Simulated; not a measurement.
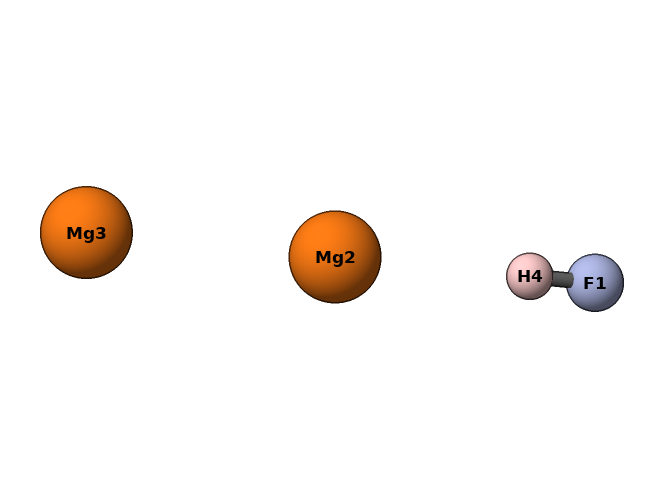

The questions are on Mulliken charges. The geometry was computed by an optimisation with PBE0-D4/def2-TZVP. No frequency run is at hand to confirm it as a minimum. Level of theory: RKS PBE0-D4/def2-TZVP.

Question: Which atom carries the highest charge (most positive or least negative)?

Answer: H4 (0.37 e).

Question: And the lowest?

Answer: F1 (−0.39 e).

List the Mulliken charges.

| atom | value (e) |
| --- | --- |
| F1 | −0.39 |
| Mg2 | −0.07 |
| Mg3 | 0.09 |
| H4 | 0.37 |

Mulliken values depend strongly on the basis set and can even reverse the polarity of a bond.

Run time: the PBE0-D4/def2-TZVP run behind this (4 atoms in its input) took 64 s (wall time) on 2 threads of Arm Neoverse V1. The host was shared, and the program was a development build.
